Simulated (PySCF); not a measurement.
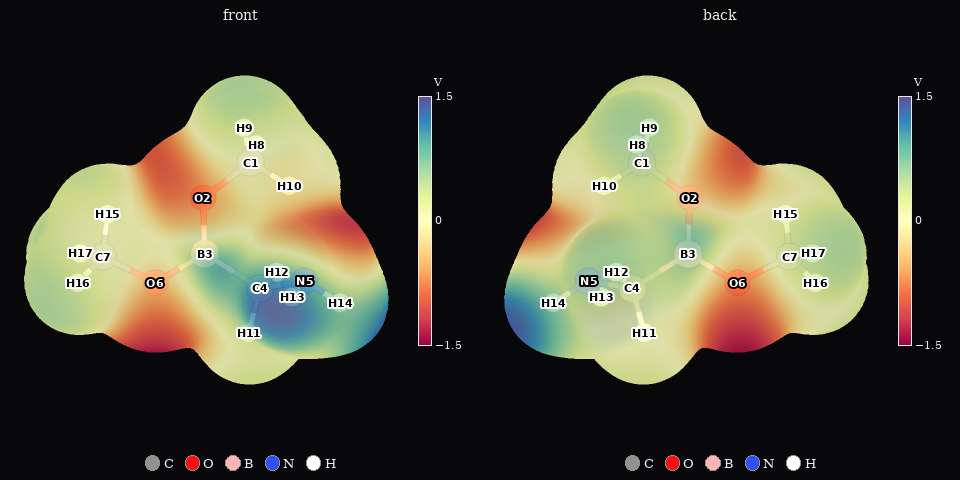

Figure 1: C3H10BNO2 (SMILES COB(CN)OC). The molecular electrostatic potential painted on the density surface at 0.002 e/bohr³, seen from the front and from behind; the colour scale runs from red (negative) to blue (positive).

Geometry: PBE0-D3(BJ)/def2-SVP.

Level of theory: PySCF, PBE0/def2-SVPD, SCF density, gas phase.

```yaml
atoms:
  - { symbol: C, position_ang: [-0.4489, 1.8590, 0.8341] }
  - { symbol: O, position_ang: [-0.8940, 0.6029, 0.3813] }
  - { symbol: B, position_ang: [-0.0991, -0.2918, -0.2617] }
  - { symbol: C, position_ang: [1.4593, -0.1027, -0.5194] }
  - { symbol: N, position_ang: [2.2077, 0.2254, 0.6905] }
  - { symbol: O, position_ang: [-0.6679, -1.4311, -0.7420] }
  - { symbol: C, position_ang: [-2.0431, -1.6944, -0.6366] }
  - { symbol: H, position_ang: [-0.5837, 2.6196, 0.0460] }
  - { symbol: H, position_ang: [-1.0647, 2.1554, 1.6967] }
  - { symbol: H, position_ang: [0.6110, 1.8215, 1.1308] }
  - { symbol: H, position_ang: [1.8347, -0.9885, -1.0704] }
  - { symbol: H, position_ang: [1.5564, 0.7471, -1.2225] }
  - { symbol: H, position_ang: [2.1734, -0.5487, 1.3505] }
  - { symbol: H, position_ang: [3.1926, 0.3722, 0.4804] }
  - { symbol: H, position_ang: [-2.5385, -1.0209, 0.0787] }
  - { symbol: H, position_ang: [-2.1833, -2.7367, -0.3105] }
  - { symbol: H, position_ang: [-2.5253, -1.5784, -1.6214] }
```

Where is the surface potential most negative and most positive?

The most negative region (about −1.4 V, or −32 kcal/mol for a unit charge) lies over O6, the most positive (about +1.4 V, or +32 kcal/mol for a unit charge) over H13 and H14. O6 is a likely acceptor of a hydrogen bond.

What dipole moment does the calculation give?

Its dipole moment is 0.59 D.

Timing: the TDDFT PBE0/def2-SVPD run behind this (17 atoms in its input) needed 93 s of wall time on one thread of Arm Neoverse V1, with a peak memory of 0.95 GiB. The host was shared, so the time is rough.
